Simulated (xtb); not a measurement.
# GFN2-xTB run of SiAsPH6 (SMILES P[SiH2][AsH2])

We compute a structure relaxation of SiAsPH6. 

Program for the calculation: xtb 6.7.1.

6 further runs of the same task are left out: 6 set aside as unsound or not needed.

### 1 The structure to begin with

SiAsPH6: 9 atoms, total charge 0, spin state singlet. As SMILES, `P[SiH2][AsH2]`. All atoms were displaced at random from a relaxed shape. The run starts from this shape.

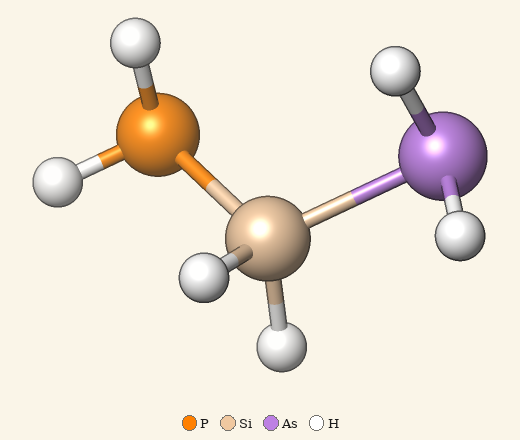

The structure, seen from a chosen angle (phosphorus orange, silicon light orange, arsenic purple, hydrogen white).

### 2 A geometry optimisation at GFN2-xTB

The input, xcontrol:

```
$chrg 0
$spin 0
$end
```

The input, mol.xyz:

```xyz
9
start
P     -1.45629000     0.64167000    -1.30644000
Si     0.15025000     0.50421000     0.23839000
As    -0.21269000    -1.24295000     1.70989000
H     -1.05327000    -0.56336000    -2.07691000
H     -0.94225000     1.48774000    -2.18170000
H      0.00502000     1.82510000     0.97485000
H      1.45054000     0.65553000    -0.37919000
H      0.46442000    -2.37244000     0.67884000
H      1.32368000    -1.14745000     2.14515000
```

Command:

```console
$ xtb mol.xyz -o tight --gfn 2 --input xcontrol > mol.out 2> xtb.err
```

Standard output:

```text
* xtb version 6.7.1
[...]
          :  # basis functions                  36          :
[...]
          :  # electrons                        20          :
[...]
          :  Hamiltonian                  GFN2-xTB          :
[...]
          :  net charge                          0          :
          :  unpaired electrons                  0          :
[...]
   *** convergence criteria satisfied after 14 iterations ***
[...]
   *** GEOMETRY OPTIMIZATION CONVERGED AFTER 14 ITERATIONS ***
[...]
   *** convergence criteria satisfied after 3 iterations ***
[...]
         ::                     SUMMARY                     ::
         :::::::::::::::::::::::::::::::::::::::::::::::::::::
         :: total energy              -9.663817147403 Eh    ::
         :: gradient norm              0.000121651305 Eh/a0 ::
         :: HOMO-LUMO gap              4.340772707839 eV    ::
         ::.................................................::
         :: SCC energy                -9.723493529066 Eh    ::
         :: -> isotropic ES            0.012958423662 Eh    ::
         :: -> anisotropic ES         -0.001859223474 Eh    ::
         :: -> anisotropic XC          0.001340549690 Eh    ::
         :: -> dispersion             -0.006341516982 Eh    ::
         :: repulsion energy           0.059676381663 Eh    ::
         :: add. restraining           0.000000000000 Eh    ::
         :: total charge              -0.000000000000 e     ::
         :::::::::::::::::::::::::::::::::::::::::::::::::::::
[...]
        10        2.0000           -0.3770556             -10.2602 (HOMO)
        11                         -0.2175351              -5.9194 (LUMO)
[...]
     #   Z          covCN         q      C6AA      α(0)
     1  15 P        2.888    -0.306   174.700    23.750
     2  14 Si       3.683     0.439    98.772    19.040
     3  33 As       2.873     0.033   213.315    26.767
     4   1 H        0.977     0.028     2.602     2.520
     5   1 H        0.977     0.024     2.659     2.548
     6   1 H        0.916    -0.086     5.103     3.533
     7   1 H        0.915    -0.060     4.356     3.264
     8   1 H        0.971    -0.032     3.662     2.991
     9   1 H        0.971    -0.042     3.880     3.078
[...]
     #   Z sym  total        # sym  WBO       # sym  WBO       # sym  WBO
 ---------------------------------------------------------------------------
     1  15 P    3.042 --     5 H    0.985     4 H    0.978     2 Si   0.930
     2  14 Si   3.635 --     3 As   0.949     1 P    0.930     6 H    0.857
                             7 H    0.852
     3  33 As   3.087 --     9 H    0.983     8 H    0.972     2 Si   0.949
     4   1 H    0.999 --     1 P    0.978
     5   1 H    0.999 --     1 P    0.985
     6   1 H    0.993 --     2 Si   0.857
     7   1 H    0.996 --     2 Si   0.852
     8   1 H    0.999 --     3 As   0.972
     9   1 H    0.998 --     3 As   0.983
 ---------------------------------------------------------------------------
[...]
molecular dipole:
                 x           y           z       tot (Debye)
 q only:        0.609      -0.051       0.504
   full:        0.760       0.015      -0.054       1.937
molecular quadrupole (traceless):
[...]
          | TOTAL ENERGY               -9.663817147403 Eh   |
          | GRADIENT NORM               0.000121651305 Eh/α |
          | HOMO-LUMO GAP               4.340772707839 eV   |
           -------------------------------------------------
[...]
```

Standard error:

```text
normal termination of xtb
```

Wall time 0.33 s (1 thread of Intel Xeon at 2.50GHz (Skylake/Cascade Lake), shared host).

Step by step:

| step | energy from the first frame kept (eV) |
| --- | --- |
| 0 | 0.0000 |
| 1 | -0.3554 |
| 2 | -0.3610 |
| 3 | -0.4253 |
| 4 | -0.4222 |
| 5 | -0.4324 |
| 6 | -0.4325 |
| 7 | -0.4332 |
| 8 | -0.4331 |
| 9 | -0.4332 |
| 10 | -0.4332 |
| 11 | -0.4333 |
| 12 | -0.4333 |
| 13 | -0.4333 |

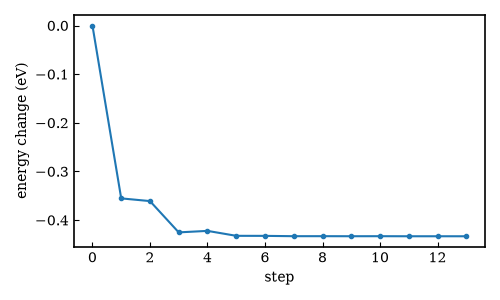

Energy along the run.

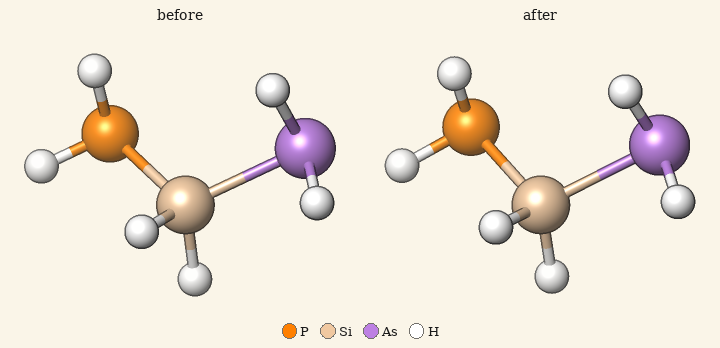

Before and after, at one scale.

After the run. Bond lengths: P1–Si2 2.247 Å, Si2–As3 2.334 Å, P1–H4 1.383 Å, P1–H5 1.379 Å, Si2–H6 1.472 Å, Si2–H7 1.474 Å, As3–H8 1.502 Å, As3–H9 1.502 Å. Some angles: P1–Si2–As3 108.2°, P1–Si2–H6 104.8°, P1–Si2–H7 110.9°, As3–Si2–H6 110.6°, As3–Si2–H7 115.8°, Si2–P1–H4 95.0°, Si2–P1–H5 95.3°, Si2–As3–H8 92.7°, Si2–As3–H9 91.5°, H6–Si2–H7 105.9°.

### 3 What came out

At GFN2-xTB:

| quantity | value |
| --- | --- |
| total energy at the end | -9.66382 Eh |
| dipole moment | 1.94 D |
| HOMO energy | -10.26 eV |
| LUMO energy | -5.92 eV |
| HOMO–LUMO gap | 4.34 eV |
| dispersion energy | -16.65 kJ/mol |
| mean polarisability (D4 model) | 87.5 bohr³ |

At the final geometry: Bond lengths: P1–Si2 2.247 Å, Si2–As3 2.334 Å, P1–H4 1.383 Å, P1–H5 1.379 Å, Si2–H6 1.472 Å, Si2–H7 1.474 Å, As3–H8 1.502 Å, As3–H9 1.502 Å. Some angles: P1–Si2–As3 108.2°, P1–Si2–H6 104.8°, P1–Si2–H7 110.9°, As3–Si2–H6 110.6°, As3–Si2–H7 115.8°, Si2–P1–H4 95.0°, Si2–P1–H5 95.3°, Si2–As3–H8 92.7°, Si2–As3–H9 91.5°, H6–Si2–H7 105.9°. The optimisation took 14 steps and changed the energy by -0.433 eV. Mulliken charges run from -0.31 on P1 to +0.44 on Si2.
